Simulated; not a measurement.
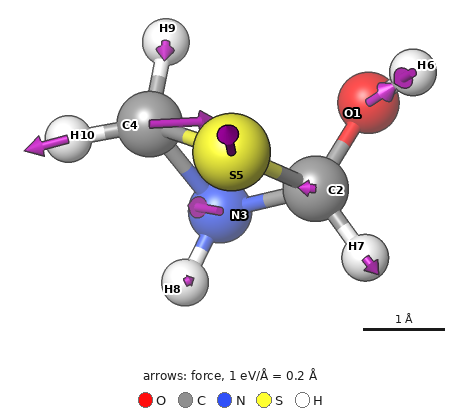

Starting geometry of C$_{2}$H$_{5}$NOS (coarse preliminary run) with the computed forces as purple arrows. Style: ball-and-stick. Shown face on.

The start comes from a force field.

Method: RKS PBE-D4/def2-SVP.

Input
```yaml
crystal:
  periodic: [false, false, false]
  atoms:
    - {symbol: O, position_ang: [-1.595800, 0.514300, 0.336200]}
    - {symbol: C, position_ang: [-0.745800, -0.137900, -0.529700]}
    - {symbol: N, position_ang: [0.141500, -0.989700, 0.200200]}
    - {symbol: C, position_ang: [1.145500, 0.106900, 0.618400]}
    - {symbol: S, position_ang: [0.693000, 0.851200, -0.992900]}
    - {symbol: H, position_ang: [-1.867800, 1.368400, -0.189700]}
    - {symbol: H, position_ang: [-1.238900, -0.627300, -1.347800]}
    - {symbol: H, position_ang: [0.690500, -1.603800, -0.431600]}
    - {symbol: H, position_ang: [0.747800, 0.675100, 1.545500]}
    - {symbol: H, position_ang: [2.113100, -0.208200, 0.794300]}
basis:
  gaussian: {orbitals: def2-SVP}
hamiltonian: {xc: pbe, dispersion: d4}
relax: {f_tol: 0.03, max_steps: 200}
```

Command:
```bash
dft run in.yaml --threads 4 --pin off --events-out ev --progress --plain --max-ram 10444MiB
```

### Is this structure relaxed? If not, where do the atoms go?

It isn't relaxed: the largest force vector, on C4, is 4.54 eV/Å. The final displacements have little in common with the starting forces (cosine between the two patterns 0.11). The energy falls by 25.0 kcal/mol in 12 accepted moves (14 points after the start). Largest force component: 4.5 eV/Å at the start, 0.0049 eV/Å at the end. The line search rejected the trial steps at points 10, 13 of the run, counted from 0. The atom that moves furthest after the best rigid fit is H6 (1.11 Å). By element the largest moves are H 1.11 Å, S 0.88 Å, O 0.50 Å, N 0.48 Å, C 0.28 Å. Among the contacts that change: C2–S5 1.806 → 1.908 Å, N3–C4 1.544 → 1.458 Å, C4–H10 1.033 → 1.115 Å, O1–H6 1.039 → 0.976 Å. Among the angles between lasting bonds that change: C4–N3–H8 103.9° → 117.7°, S5–C4–H10 120.4° → 111.4°, N3–C4–S5 83.7° → 92.4°. Among other motions, torsion angles change about C2–N3 by about 60°, N3–C4 by about 55°, O1–C2 by about 40°.

A run of the calculation behind this (10 atoms in its input) needed 18 s of wall time on 4 threads of Arm Neoverse V1. The host was shared, and the program was a development build.
